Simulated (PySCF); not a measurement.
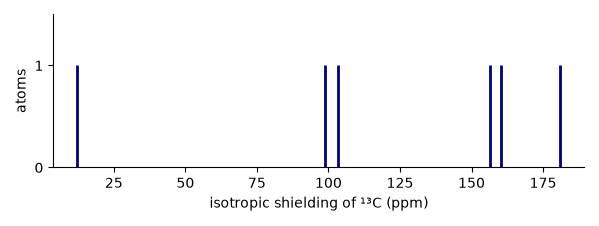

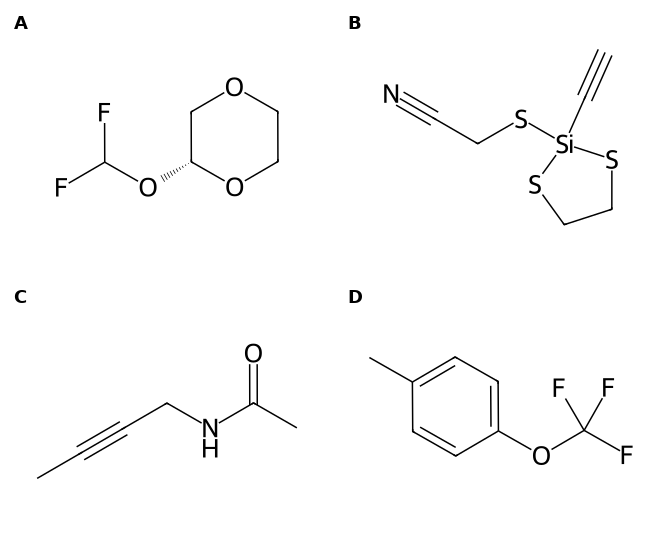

The sticks are computed shieldings of one of the molecules, for one fixed geometry (PBE0-D3(BJ)/def2-SVP) without averaging over rotations. Low shielding means a high chemical shift. Method: GIAO PBE0/pcSseg-1 NMR shielding, non-relativistic, IEF-PCM acetonitrile (PySCF 2.14.0).

> Which molecule gives this pattern?

C, `CC#CCNC(C)=O`. Its 6 C atoms give lines at 12.2, 98.6, 103.3, 156.3, 160.4, 181.0 ppm.

Timing: 4 timed runs behind this (PBE0/pcSseg-1 NMR shielding; inputs of 17 to 19 atoms) took 75 s to 3 min of wall time each, on one thread (processor not recorded).
